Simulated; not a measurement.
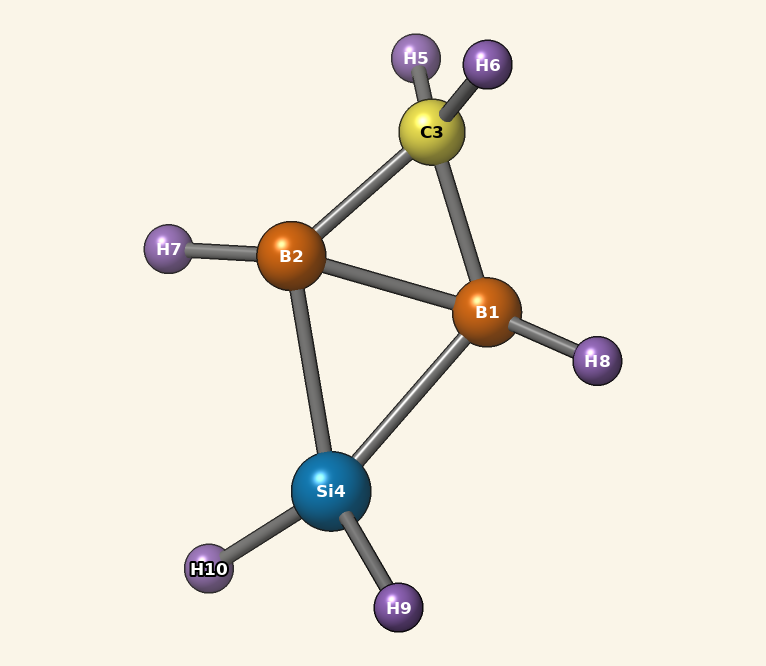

Numbered structure. Computed geometry: PBE-D4/def2-SVP optimisation. No frequency run is at hand to confirm it as a minimum.

What are the angles B2–B1–C3, B2–B1–Si4, B2–B1–H8, C3–B1–Si4, C3–B1–H8, Si4–B1–H8, B1–C3–B2, B1–C3–H5, B1–Si4–B2, B1–Si4–H9?

```csv
angle,degrees
B2–B1–C3,57.2
B2–B1–Si4,64.7
B2–B1–H8,140.2
C3–B1–Si4,121.9
C3–B1–H8,123.0
Si4–B1–H8,101.1
B1–C3–B2,65.7
B1–C3–H5,124.8
B1–Si4–B2,50.8
B1–Si4–H9,107.7
```

Timing: a run of the calculation behind this (10 atoms in its input) needed 47 s on 2 threads of Intel Xeon Platinum 8259CL. The host was shared, and the program was a development build.
